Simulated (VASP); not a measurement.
# Geometry relaxation, with input and output: ScIn3N2 (part 1 of 7)

ScIn3N2 (P6mm, 6 atoms in the cell), computed with Kohn-Sham DFT of a periodic cell, PBE, VASP PAW PBE potentials, recommended, no spin polarisation (VASP 6.6.1).

The structure was built on a prototype by a generator; it need not be a known phase. The run did not end well.

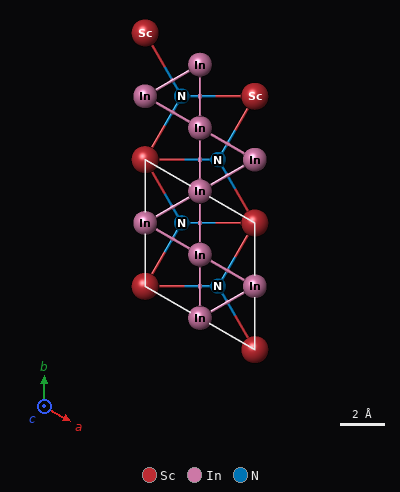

The starting structure (ball-and-stick view of the cell of the calculation, repeated 1 × 2 × 1, along the c axis).

INCAR:
```
  PREC = Normal
  ENCUT = 520
  EDIFF = 1E-4
  ISMEAR = 0
  SIGMA = 0.15
  LREAL = F
  LASPH = T
  NELM = 60
  ALGO = Fast
  ISIF = 3
  LWAVE = F
  LCHARG = F
  GGA = PE
  IBRION = 2
  NSW = 24
  EDIFFG = -0.08
```

KPOINTS:
```
regular mesh
0
Gamma
  3 3 3
```

POSCAR:
```
ScIn3N2
1.0
    5.7959183700      0.0000000000      0.0000000000
   -2.8979591900      5.0194125500      0.0000000000
    0.0000000000      0.0000000000      4.9157679200
Sc In N
1 3 2
Direct
    0.0000000000      0.0000000000      0.1744961500
    0.5000000000      0.0000000000      0.9373098500
    0.0000000000      0.5000000000      0.9373098500
    0.5000000000      0.5000000000      0.9373098500
    0.3333333300      0.6666666700      0.1741996300
    0.6666666700      0.3333333300      0.1741996300
```

Run on 1 thread of Intel Xeon (Sapphire Rapids), 64 GiB of memory available, shared host.

Command:
```bash
cat potpaw_PBE.64/Sc_sv/POTCAR potpaw_PBE.64/In_d/POTCAR potpaw_PBE.64/N/POTCAR > POTCAR
mpirun -np 1 vasp_std > vasp.out
```

OSZICAR:
```
N       E                     dE             d eps       ncg     rms          rms(c)
DAV:   1     0.777183588859E+03    0.77718E+03   -0.28384E+04   432   0.205E+03
DAV:   2     0.102589669051E+03   -0.67459E+03   -0.66662E+03   456   0.581E+02
DAV:   3    -0.214675800498E+02   -0.12406E+03   -0.12121E+03   572   0.251E+02
DAV:   4    -0.333193345978E+02   -0.11852E+02   -0.11758E+02   624   0.768E+01
DAV:   5    -0.337503558200E+02   -0.43102E+00   -0.42974E+00   640   0.168E+01    0.205E+01
RMM:   6    -0.246597227553E+02    0.90906E+01   -0.43408E+01   505   0.304E+01    0.140E+01
RMM:   7    -0.235308542739E+02    0.11289E+01   -0.56586E+00   529   0.201E+01    0.753E+00
RMM:   8    -0.227660012151E+02    0.76485E+00   -0.23190E+00   600   0.766E+00    0.350E+00
RMM:   9    -0.229619721987E+02   -0.19597E+00   -0.30636E+00   614   0.582E+00    0.274E+00
RMM:  10    -0.229048191057E+02    0.57153E-01   -0.86671E-01   565   0.405E+00    0.146E+00
RMM:  11    -0.229798769036E+02   -0.75058E-01   -0.53076E-01   610   0.317E+00    0.150E+00
RMM:  12    -0.229794133898E+02    0.46351E-03   -0.28517E-01   588   0.152E+00    0.106E+00
RMM:  13    -0.229904428145E+02   -0.11029E-01   -0.24774E-01   552   0.128E+00    0.474E-01
RMM:  14    -0.230056205384E+02   -0.15178E-01   -0.19627E-01   487   0.102E+00    0.181E-01
RMM:  15    -0.230209286394E+02   -0.15308E-01   -0.15132E-01   453   0.722E-01    0.190E-01
RMM:  16    -0.230289259321E+02   -0.79973E-02   -0.80074E-02   416   0.589E-01    0.211E-01
RMM:  17    -0.230358110766E+02   -0.68851E-02   -0.68167E-02   374   0.437E-01    0.248E-01
RMM:  18    -0.230454413871E+02   -0.96303E-02   -0.67392E-02   432   0.540E-01    0.518E-01
RMM:  19    -0.230486067160E+02   -0.31653E-02   -0.42162E-02   371   0.404E-01    0.529E-01
RMM:  20    -0.230524386135E+02   -0.38319E-02   -0.33568E-02   354   0.280E-01    0.606E-01
RMM:  21    -0.230476705643E+02    0.47680E-02   -0.13354E-02   464   0.413E-01    0.288E-01
RMM:  22    -0.230471573609E+02    0.51320E-03   -0.10161E-02   440   0.332E-01    0.160E-01
RMM:  23    -0.230480494677E+02   -0.89211E-03   -0.79416E-03   351   0.200E-01    0.192E-01
RMM:  24    -0.230490720686E+02   -0.10226E-02   -0.52509E-03   311   0.144E-01    0.264E-01
RMM:  25    -0.230494444947E+02   -0.37243E-03   -0.36014E-03   305   0.109E-01    0.281E-01
RMM:  26    -0.230481963792E+02    0.12481E-02   -0.41781E-03   446   0.332E-01    0.989E-02
RMM:  27    -0.230485245998E+02   -0.32822E-03   -0.25871E-03   397   0.273E-01    0.154E-01
RMM:  28    -0.230485718815E+02   -0.47282E-04   -0.16328E-03   302   0.111E-01    0.138E-01
RMM:  29    -0.230485666957E+02    0.51858E-05   -0.68807E-04   289   0.660E-02
   1 F= -.23048567E+02 E0= -.23019071E+02  d E =-.230486E+02
       N       E                     dE             d eps       ncg     rms          rms(c)
DAV:   1    -0.518110548734E+02   -0.28762E+02   -0.17985E+03   532   0.661E+02    0.692E+01
RMM:   2    -0.104903014074E+03   -0.53092E+02   -0.31158E+02   594   0.155E+02    0.366E+01
RMM:   3    -0.564668331060E+02    0.48436E+02   -0.35560E+01   604   0.633E+01    0.253E+01
RMM:   4    -0.354215520270E+02    0.21045E+02   -0.13250E+02   497   0.902E+01    0.345E+01
RMM:   5    -0.291403454948E+02    0.62812E+01   -0.23365E+01   597   0.279E+01    0.992E+00
RMM:   6    -0.288383274208E+02    0.30202E+00   -0.46448E+00   632   0.116E+01    0.994E+00
RMM:   7    -0.278739452548E+02    0.96438E+00   -0.46012E+00   562   0.849E+00    0.967E+00
RMM:   8    -0.241500849661E+02    0.37239E+01   -0.83748E+00   544   0.149E+01    0.642E+00
RMM:   9    -0.235322041490E+02    0.61788E+00   -0.73388E-01   551   0.623E+00    0.486E+00
RMM:  10    -0.231723273935E+02    0.35988E+00   -0.10028E+00   592   0.352E+00    0.200E+00
RMM:  11    -0.236040622986E+02   -0.43173E+00   -0.85800E-01   574   0.477E+00    0.458E+00
RMM:  12    -0.231557288310E+02    0.44833E+00   -0.67846E-01   595   0.385E+00    0.172E+00
RMM:  13    -0.233226478077E+02   -0.16692E+00   -0.20822E+00   649   0.415E+00    0.264E+00
RMM:  14    -0.233207476143E+02    0.19002E-02   -0.36618E-01   612   0.215E+00    0.285E+00
RMM:  15    -0.233058867429E+02    0.14861E-01   -0.16297E-01   568   0.102E+00    0.252E+00
RMM:  16    -0.232801447839E+02    0.25742E-01   -0.55761E-02   505   0.790E-01    0.231E+00
RMM:  17    -0.231976451790E+02    0.82500E-01   -0.40842E-01   660   0.198E+00    0.115E+00
RMM:  18    -0.232119526582E+02   -0.14307E-01   -0.85167E-02   574   0.113E+00    0.135E+00
RMM:  19    -0.232082884924E+02    0.36642E-02   -0.42730E-02   492   0.661E-01    0.121E+00
RMM:  20    -0.232041954190E+02    0.40931E-02   -0.16594E-02   488   0.510E-01    0.101E+00
RMM:  21    -0.231920630336E+02    0.12132E-01   -0.13636E-02   483   0.407E-01    0.456E-01
RMM:  22    -0.231920896112E+02   -0.26578E-04   -0.79371E-03   405   0.221E-01    0.417E-01
RMM:  23    -0.231899789516E+02    0.21107E-02   -0.54869E-03   433   0.307E-01    0.183E-01
RMM:  24    -0.231897584504E+02    0.22050E-03   -0.39244E-03   405   0.179E-01    0.121E-01
RMM:  25    -0.231900548347E+02   -0.29638E-03   -0.32551E-03   373   0.129E-01    0.102E-01
RMM:  26    -0.231901294951E+02   -0.74660E-04   -0.22510E-03   369   0.104E-01    0.755E-02
RMM:  27    -0.231902695284E+02   -0.14003E-03   -0.17838E-03   365   0.105E-01    0.486E-02
RMM:  28    -0.231903762763E+02   -0.10675E-03   -0.10976E-03   341   0.736E-02    0.406E-02
RMM:  29    -0.231904633671E+02   -0.87091E-04   -0.12859E-03   345   0.767E-02    0.929E-03
RMM:  30    -0.231905483562E+02   -0.84989E-04   -0.92978E-04   278   0.803E-02
   2 F= -.23190548E+02 E0= -.23149931E+02  d E =-.141982E+00
       N       E                     dE             d eps       ncg     rms          rms(c)
DAV:   1    -0.312749655548E+02   -0.80845E+01   -0.33368E+02   540   0.186E+02    0.239E+01
RMM:   2    -0.238743048075E+02    0.74007E+01   -0.31854E+01   476   0.606E+01    0.792E+00
RMM:   3    -0.244418475640E+02   -0.56754E+00   -0.14317E+01   537   0.248E+01    0.604E+00
RMM:   4    -0.241156571661E+02    0.32619E+00   -0.38246E+00   592   0.160E+01    0.490E+00
RMM:   5    -0.241592449713E+02   -0.43588E-01   -0.68425E-01   661   0.579E+00    0.541E+00
RMM:   6    -0.241782739832E+02   -0.19029E-01   -0.15395E-01   645   0.289E+00    0.538E+00
RMM:   7    -0.242508632265E+02   -0.72589E-01   -0.28839E-01   616   0.263E+00    0.104E+01
RMM:   8    -0.242871825345E+02   -0.36319E-01   -0.20015E+00   680   0.861E+00    0.878E+00
RMM:   9    -0.240825734067E+02    0.20461E+00   -0.57655E-01   604   0.808E+00    0.152E+00
RMM:  10    -0.240946937227E+02   -0.12120E-01   -0.16385E-01   625   0.199E+00    0.338E+00
RMM:  11    -0.240801071492E+02    0.14587E-01   -0.40913E-02   523   0.169E+00    0.732E-01
RMM:  12    -0.241093316238E+02   -0.29224E-01   -0.21021E-01   592   0.221E+00    0.311E+00
RMM:  13    -0.240818913162E+02    0.27440E-01   -0.12707E-01   602   0.267E+00    0.111E+00
RMM:  14    -0.240801095392E+02    0.17818E-02   -0.11700E-02   516   0.105E+00    0.344E-01
RMM:  15    -0.240804349358E+02   -0.32540E-03   -0.59258E-03   459   0.364E-01    0.119E-01
RMM:  16    -0.240805564729E+02   -0.12154E-03   -0.16837E-03   431   0.242E-01    0.112E-01
RMM:  17    -0.240807062982E+02   -0.14983E-03   -0.15705E-03   380   0.135E-01    0.116E-01
RMM:  18    -0.240807545503E+02   -0.48252E-04   -0.75631E-04   343   0.121E-01
   3 F= -.24080755E+02 E0= -.24050730E+02  d E =-.103219E+01
       N       E                     dE             d eps       ncg     rms          rms(c)
DAV:   1    -0.240928055949E+02   -0.12099E-01   -0.54154E-01   540   0.903E+00    0.846E-01
RMM:   2    -0.240844241406E+02    0.83815E-02   -0.44943E-02   476   0.252E+00    0.495E-01
RMM:   3    -0.240842056525E+02    0.21849E-03   -0.20396E-02   533   0.106E+00    0.401E-01
RMM:   4    -0.240815378488E+02    0.26678E-02   -0.57829E-03   531   0.687E-01    0.939E-02
RMM:   5    -0.240816428852E+02   -0.10504E-03   -0.25700E-03   518   0.334E-01    0.933E-02
RMM:   6    -0.240816913543E+02   -0.48469E-04   -0.73316E-04   412   0.297E-01
   4 F= -.24081691E+02 E0= -.24051972E+02  d E =-.103312E+01
       N       E                     dE             d eps       ncg     rms          rms(c)
DAV:   1    -0.240837992473E+02   -0.21564E-02   -0.10861E-01   560   0.408E+00    0.381E-01
RMM:   2    -0.240826274938E+02    0.11718E-02   -0.95118E-03   479   0.111E+00    0.264E-01
RMM:   3    -0.240820811725E+02    0.54632E-03   -0.40551E-03   527   0.473E-01    0.165E-01
RMM:   4    -0.240816853491E+02    0.39582E-03   -0.13039E-03   471   0.329E-01    0.303E-02
RMM:   5    -0.240816812140E+02    0.41351E-05   -0.44317E-04   353   0.151E-01
   5 F= -.24081681E+02 E0= -.24052037E+02  d E =-.103311E+01
       N       E                     dE             d eps       ncg     rms          rms(c)
DAV:   1    -0.249945494645E+02   -0.91286E+00   -0.35760E+01   552   0.637E+01    0.632E+00
RMM:   2    -0.243423896761E+02    0.65216E+00   -0.26656E+00   468   0.180E+01    0.355E+00
RMM:   3    -0.243993342921E+02   -0.56945E-01   -0.13976E+00   532   0.763E+00    0.281E+00
RMM:   4    -0.242255642887E+02    0.17377E+00   -0.30798E-01   552   0.477E+00    0.118E+00
RMM:   5    -0.242254094297E+02    0.15486E-03   -0.17143E-01   590   0.259E+00    0.924E-01
RMM:   6    -0.242269021389E+02   -0.14927E-02   -0.36465E-02   612   0.141E+00    0.841E-01
RMM:   7    -0.242243902037E+02    0.25119E-02   -0.17263E-02   617   0.767E-01    0.461E-01
RMM:   8    -0.242204910864E+02    0.38991E-02   -0.12074E-02   537   0.560E-01    0.140E-01
RMM:   9    -0.242206208234E+02   -0.12974E-03   -0.33418E-03   458   0.361E-01    0.138E-01
RMM:  10    -0.242207795578E+02   -0.15873E-03   -0.15899E-03   420   0.194E-01    0.269E-01
RMM:  11    -0.242208293408E+02   -0.49783E-04   -0.88301E-04   378   0.147E-01
   6 F= -.24220829E+02 E0= -.24193178E+02  d E =-.139148E+00
       N       E                     dE             d eps       ncg     rms          rms(c)
DAV:   1    -0.317754736241E+02   -0.75547E+01   -0.30374E+02   568   0.176E+02    0.226E+01
RMM:   2    -0.245407966792E+02    0.72347E+01   -0.26992E+01   470   0.533E+01    0.741E+00
RMM:   3    -0.246254779738E+02   -0.84681E-01   -0.12116E+01   532   0.228E+01    0.471E+00
RMM:   4    -0.246810718019E+02   -0.55594E-01   -0.30086E+00   601   0.141E+01    0.543E+00
RMM:   5    -0.247014307869E+02   -0.20359E-01   -0.52334E-01   663   0.506E+00    0.583E+00
RMM:   6    -0.247297233229E+02   -0.28293E-01   -0.17570E-01   569   0.301E+00    0.490E+00
RMM:   7    -0.247538139549E+02   -0.24091E-01   -0.69800E-01   571   0.646E+00    0.709E+00
RMM:   8    -0.247160256147E+02    0.37788E-01   -0.23102E-01   533   0.385E+00    0.682E+00
RMM:   9    -0.247532848645E+02   -0.37259E-01   -0.13505E-01   654   0.197E+00    0.783E+00
RMM:  10    -0.247161847802E+02    0.37100E-01   -0.37596E-02   529   0.184E+00    0.495E+00
RMM:  11    -0.246652312085E+02    0.50954E-01   -0.85931E-02   550   0.219E+00    0.122E+00
RMM:  12    -0.246609231066E+02    0.43081E-02   -0.24128E-02   636   0.779E-01    0.815E-01
RMM:  13    -0.246634760229E+02   -0.25529E-02   -0.37255E-03   588   0.476E-01    0.944E-01
RMM:  14    -0.246637923590E+02   -0.31634E-03   -0.29393E-03   478   0.235E-01    0.922E-01
RMM:  15    -0.246642950211E+02   -0.50266E-03   -0.11194E-03   407   0.282E-01    0.119E+00
RMM:  16    -0.246577384309E+02    0.65566E-02   -0.10708E-02   554   0.407E-01    0.820E-01
RMM:  17    -0.246575516876E+02    0.18674E-03   -0.33354E-03   407   0.309E-01    0.818E-01
RMM:  18    -0.246588246459E+02   -0.12730E-02   -0.88707E-04   381   0.175E-01    0.871E-01
RMM:  19    -0.246646171703E+02   -0.57925E-02   -0.67023E-03   607   0.445E-01    0.108E+00
RMM:  20    -0.246588154355E+02    0.58017E-02   -0.34583E-03   558   0.501E-01    0.438E-01
RMM:  21    -0.246578786308E+02    0.93680E-03   -0.18197E-03   412   0.213E-01    0.367E-01
RMM:  22    -0.246564272624E+02    0.14514E-02   -0.26770E-03   472   0.240E-01    0.251E-01
RMM:  23    -0.246559646023E+02    0.46266E-03   -0.43772E-03   450   0.278E-01    0.135E-01
RMM:  24    -0.246558723926E+02    0.92210E-04   -0.18769E-03   429   0.244E-01    0.102E-01
RMM:  25    -0.246560652999E+02   -0.19291E-03   -0.24082E-03   396   0.225E-01    0.148E-01
RMM:  26    -0.246561187092E+02   -0.53409E-04   -0.57348E-04   375   0.162E-01
   7 F= -.24656119E+02 E0= -.24637958E+02  d E =-.574437E+00
       N       E                     dE             d eps       ncg     rms          rms(c)
DAV:   1    -0.562152499996E+02   -0.31559E+02   -0.11607E+03   588   0.323E+02    0.667E+01
RMM:   2    -0.245476432247E+02    0.31668E+02   -0.14045E+02   489   0.124E+02    0.163E+01
RMM:   3    -0.250597811386E+02   -0.51214E+00   -0.51921E+01   542   0.507E+01    0.147E+01
RMM:   4    -0.256214739364E+02   -0.56169E+00   -0.94300E+00   650   0.267E+01    0.181E+01
RMM:   5    -0.257975485109E+02   -0.17607E+00   -0.19299E+00   660   0.930E+00    0.203E+01
RMM:   6    -0.259950479212E+02   -0.19750E+00   -0.15002E+00   574   0.708E+00    0.232E+01
RMM:   7    -0.265575625346E+02   -0.56251E+00   -0.17860E+00   555   0.101E+01    0.321E+01
RMM:   8    -0.303690759085E+02   -0.38115E+01   -0.86708E+00   676   0.170E+01    0.602E+01
RMM:   9    -0.297865084964E+02    0.58257E+00   -0.11365E+00   652   0.685E+00    0.564E+01
RMM:  10    -0.297372696281E+02    0.49239E-01   -0.54192E-01   668   0.297E+00    0.564E+01
RMM:  11    -0.298606997396E+02   -0.12343E+00   -0.22437E-01   655   0.187E+00    0.573E+01
RMM:  12    -0.287261130067E+02    0.11346E+01   -0.22799E-01   581   0.339E+00    0.504E+01
RMM:  13    -0.260839928512E+02    0.26421E+01   -0.40020E+00   767   0.117E+01    0.258E+01
RMM:  14    -0.260180803091E+02    0.65913E-01   -0.65203E-01   592   0.471E+00    0.204E+01
RMM:  15    -0.256324449661E+02    0.38564E+00   -0.94905E-01   693   0.558E+00    0.107E+01
RMM:  16    -0.254632165922E+02    0.16923E+00   -0.12014E+00   691   0.580E+00    0.469E+00
RMM:  17    -0.257629822561E+02   -0.29977E+00   -0.25804E-01   596   0.392E+00    0.761E+00
RMM:  18    -0.258123611950E+02   -0.49379E-01   -0.52985E-02   590   0.114E+00    0.766E+00
RMM:  19    -0.256768796985E+02    0.13548E+00   -0.44377E-02   549   0.154E+00    0.586E+00
RMM:  20    -0.256781050541E+02   -0.12254E-02   -0.23906E-02   549   0.775E-01    0.572E+00
RMM:  21    -0.258093117539E+02   -0.13121E+00   -0.36598E-02   567   0.106E+00    0.685E+00
RMM:  22    -0.258459047402E+02   -0.36593E-01   -0.13836E-02   515   0.508E-01    0.723E+00
RMM:  23    -0.258330891719E+02    0.12816E-01   -0.23135E-03   401   0.346E-01    0.715E+00
RMM:  24    -0.258752729960E+02   -0.42184E-01   -0.67986E-03   518   0.377E-01    0.751E+00
RMM:  25    -0.258496657517E+02    0.25607E-01   -0.13115E-03   409   0.339E-01    0.736E+00
RMM:  26    -0.255731318599E+02    0.27653E+00   -0.24801E-01   777   0.238E+00    0.469E+00
RMM:  27    -0.255348182464E+02    0.38314E-01   -0.10183E-01   707   0.121E+00    0.389E+00
RMM:  28    -0.255341295827E+02    0.68866E-03   -0.21168E-02   434   0.650E-01    0.381E+00
RMM:  29    -0.255503820897E+02   -0.16253E-01   -0.10303E-02   449   0.374E-01    0.394E+00
RMM:  30    -0.255357461544E+02    0.14636E-01   -0.10330E-02   623   0.656E-01    0.343E+00
RMM:  31    -0.254776413545E+02    0.58105E-01   -0.92190E-02   755   0.130E+00    0.198E+00
RMM:  32    -0.254722296339E+02    0.54117E-02   -0.23926E-02   664   0.803E-01    0.152E+00
RMM:  33    -0.254624248875E+02    0.98047E-02   -0.25814E-02   709   0.899E-01    0.111E+00
RMM:  34    -0.254613877597E+02    0.10371E-02   -0.12620E-02   442   0.422E-01    0.883E-01
RMM:  35    -0.254587438661E+02    0.26439E-02   -0.11709E-02   449   0.421E-01    0.625E-01
RMM:  36    -0.254592104058E+02   -0.46654E-03   -0.67329E-03   402   0.296E-01    0.395E-01
RMM:  37    -0.254578125856E+02    0.13978E-02   -0.10265E-02   448   0.373E-01    0.170E-01
RMM:  38    -0.254581908196E+02   -0.37823E-03   -0.66856E-03   408   0.328E-01    0.858E-02
RMM:  39    -0.254584010125E+02   -0.21019E-03   -0.27797E-03   390   0.233E-01    0.594E-02
RMM:  40    -0.254586681486E+02   -0.26714E-03   -0.29133E-03   371   0.178E-01    0.415E-02
RMM:  41    -0.254587488608E+02   -0.80712E-04   -0.96414E-04   356   0.143E-01
   8 F= -.25458749E+02 E0= -.25447275E+02  d E =-.137707E+01
       N       E                     dE             d eps       ncg     rms          rms(c)
DAV:   1    -0.163208545371E+03   -0.13775E+03   -0.43518E+03   592   0.589E+02    0.268E+02
RMM:   2    -0.171591406255E+02    0.14605E+03   -0.69052E+02   544   0.364E+02    0.527E+01
RMM:   3    -0.131323995120E+02    0.40267E+01   -0.22761E+02   567   0.142E+02    0.563E+01
RMM:   4    -0.154660963961E+02   -0.23337E+01   -0.46298E+01   628   0.520E+01    0.692E+01
RMM:   5    -0.162242921483E+02   -0.75820E+00   -0.75855E+00   635   0.219E+01    0.605E+01
RMM:   6    -0.156453049139E+02    0.57899E+00   -0.63208E+00   551   0.217E+01    0.718E+01
RMM:   7    -0.145318566847E+02    0.11134E+01   -0.59800E+00   616   0.187E+01    0.413E+01
RMM:   8    -0.146547885243E+02   -0.12293E+00   -0.16255E+00   651   0.780E+00    0.314E+01
RMM:   9    -0.146952641691E+02   -0.40476E-01   -0.44800E-01   682   0.418E+00    0.294E+01
RMM:  10    -0.147205470011E+02   -0.25283E-01   -0.26028E-01   675   0.212E+00    0.287E+01
RMM:  11    -0.147332723947E+02   -0.12725E-01   -0.91414E-02   618   0.125E+00    0.288E+01
RMM:  12    -0.147308361311E+02    0.24363E-02   -0.99201E-02   616   0.190E+00    0.125E+01
RMM:  13    -0.147163773216E+02    0.14459E-01   -0.12394E-01   583   0.234E+00    0.732E+00
RMM:  14    -0.147081869892E+02    0.81903E-02   -0.54793E-02   563   0.136E+00    0.493E+00
RMM:  15    -0.147150850113E+02   -0.68980E-02   -0.56571E-02   621   0.147E+00    0.680E+00
RMM:  16    -0.147267908186E+02   -0.11706E-01   -0.41910E-02   606   0.945E-01    0.959E+00
RMM:  17    -0.147279900641E+02   -0.11992E-02   -0.66131E-03   509   0.529E-01    0.995E+00
RMM:  18    -0.147289984413E+02   -0.10084E-02   -0.50944E-03   386   0.350E-01    0.100E+01
```

Run time: the PBE cell relaxation behind this (6 atoms in its input) lasted 7 min of wall time on one MPI rank of Intel Xeon Platinum 8488C (Sapphire Rapids). The machine was shared with other jobs.
